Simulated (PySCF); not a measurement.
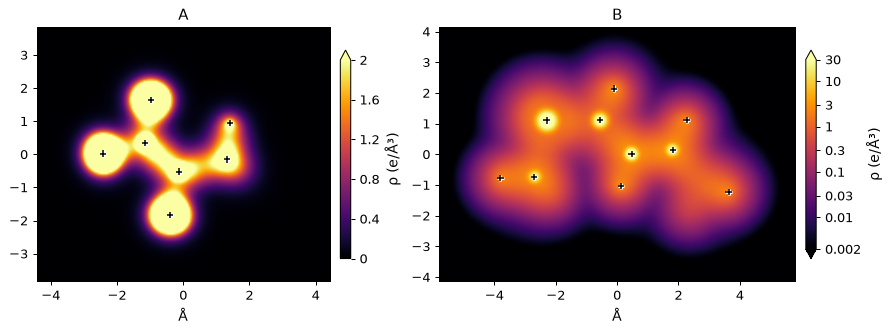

The total electron density of 2 systems, each on a plane through atoms (crosses mark nuclei in the plane).

Method: PySCF 2.14.0, B3LYP/def2-SVPD, SCF density, gas phase.

System 1: C4H3F3O2 (SMILES O=COCC(F)=C(F)F), the plane of atoms C5, C7 and F9. Geometry: GFN2-xTB.

```tsv
atom	x (Å)	y (Å)	z (Å)
O	1.2374	-0.3498	-1.5424
C	1.8983	-0.2765	-0.5525
O	1.5232	0.2616	0.6019
C	0.2013	0.7990	0.6606
C	-0.8438	-0.2724	0.5467
F	-0.8071	-1.2165	1.5040
C	-1.7603	-0.3572	-0.4112
F	-2.6872	-1.2904	-0.5078
F	-1.8869	0.5397	-1.3730
H	2.9305	-0.6460	-0.4467
H	0.0552	1.5258	-0.1446
H	0.1407	1.2821	1.6389
```

System 2: C4H9BS (SMILES C/C=C/BSC), the plane of atoms C3, B4 and H12. Geometry: GFN2-xTB, normal-mode sample at 300 K.

```xyz
15

C    -2.5690    0.7877    0.3879
C    -1.6446   -0.3912    0.1730
C    -0.3316   -0.3206   -0.1544
B     0.7166   -1.3837    0.0559
S     2.4619   -1.3545   -0.0384
C     2.8149    0.4063   -0.5952
H    -2.1336    1.7325    0.1089
H    -2.8618    0.8728    1.5107
H    -3.5117    0.8634   -0.2670
H    -2.0678   -1.3152    0.5082
H    -0.0078    0.6641   -0.5350
H     0.2819   -2.3592    0.4186
H     2.7244    1.1042    0.2899
H     3.8818    0.3583   -0.9858
H     2.1323    0.7476   -1.4063
```

Which map belongs to which system?

Answer. Panel A is system 1, C4H3F3O2: the plane holds C, F and H. C–F (1.32 Å): the density is about 2.5 e/Å³ at the midpoint. Panel B is system 2, C4H9BS: the plane holds C, B, S and H. C–C (1.36 Å): the density is about 2.2 e/Å³ at the midpoint.

Of two timed runs behind this (TDDFT B3LYP/def2-SVPD; inputs of 12 to 15 atoms), the shorter took 45 s of wall time and the longer 73 s, on one thread of Arm Neoverse N1 (where recorded). Some hosts were shared with other jobs.
